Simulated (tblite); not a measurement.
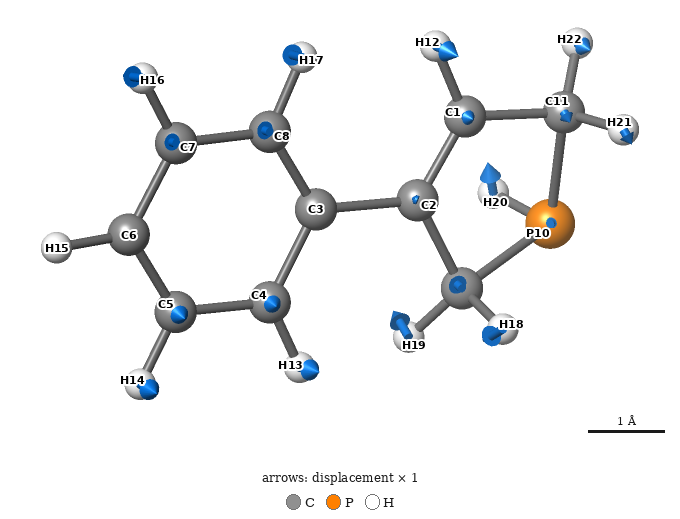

This is a relaxation of C₁₀H₁₁P. The starting structure is drawn; blue arrows show the displacements, at their true length. The two geometries are superimposed by the best rigid fit.

Style: ball-and-stick. Shown at a tilt.

These are results of tblite 0.8.0, GFN2-xTB geometry optimisation, gas phase, not measurements. 

Q: Which element moves most?

A: Hydrogen: up to 0.57 Å, against 0.33 Å for carbon.

Q: What happened in the run?

A: Over 117 geometry steps the energy falls by 87.5 kJ/mol. The largest move after the best rigid fit is that of an H atom, 0.57 Å. By element the largest moves are H 0.57 Å, C 0.33 Å, P 0.11 Å. Some distances before and after: C–C 1.282 → 1.333 Å, C–C 1.512 → 1.462 Å, C–C 1.465 → 1.509 Å, H–P 1.449 → 1.406 Å. Among the angles between lasting bonds that change: C–P–H 108.0° → 93.9°, H–C–H 114.2° → 107.2°, C–C–P 99.6° → 106.4°. Groups turn about C–C by about 25°. Cost: 1.1 s on 1 thread of Arm Neoverse V1, on a shared host.
